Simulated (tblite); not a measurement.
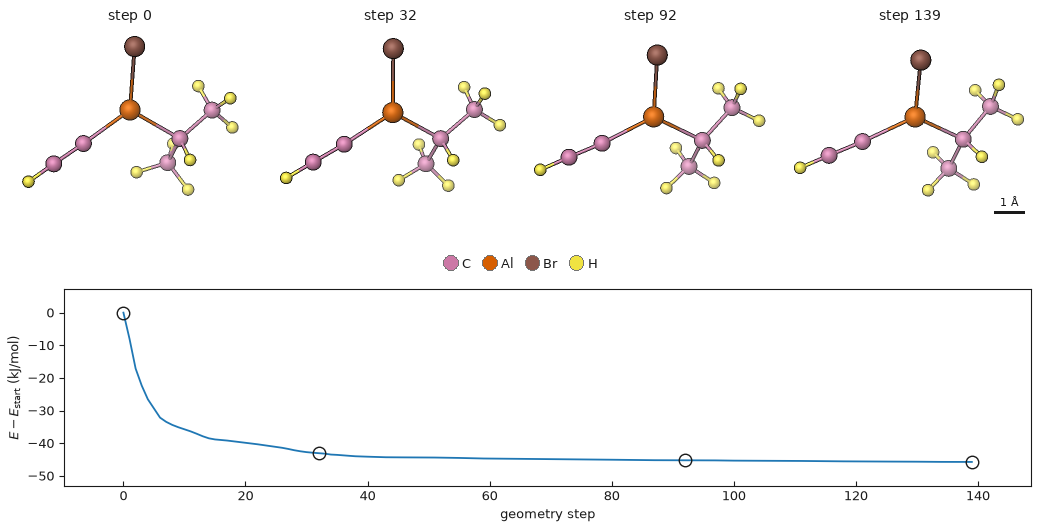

Frames of a relaxation of C₅H₈AlBr, marked on the history of the run. The picture is a ball-and-stick view, seen at a tilt.

All numbers below come from GFN2-xTB geometry optimisation, gas phase (tblite 0.8.0). 

### What happens along the run?

The energy falls by 45.7 kJ/mol in 139 geometry steps. The atom that moves furthest after the best rigid fit is an H atom (0.85 Å). Largest moves by element: H 0.85 Å, Br 0.70 Å, Al 0.44 Å, C 0.40 Å. Near-neighbour distances that change, for instance: Al–Br 2.376 → 2.266 Å, C–H 1.126 → 1.090 Å, C–C 1.512 → 1.539 Å, C–C 1.226 → 1.211 Å. Bond angles that change, for instance: C–Al–C 116.0° → 123.8°, C–C–H 113.9° → 106.6°, C–C–C 105.4° → 111.7°. Among other motions, groups turn about C–C by about 25°, C–C by about 20°. From step 0 to 32: an H atom moves most (0.48 Å), energy −43.1 kJ/mol. From step 32 to 92: an H atom moves most (0.37 Å), energy −2.16 kJ/mol. From step 92 to 139: the Br atom moves most (0.49 Å), energy −0.52 kJ/mol.

Time and hardware: the GFN2-xTB geometry optimisation behind this (15 atoms in its input) needed 1.8 s on one thread of Arm Neoverse N1, with a peak memory of 0.18 GiB. The host was shared with other jobs.
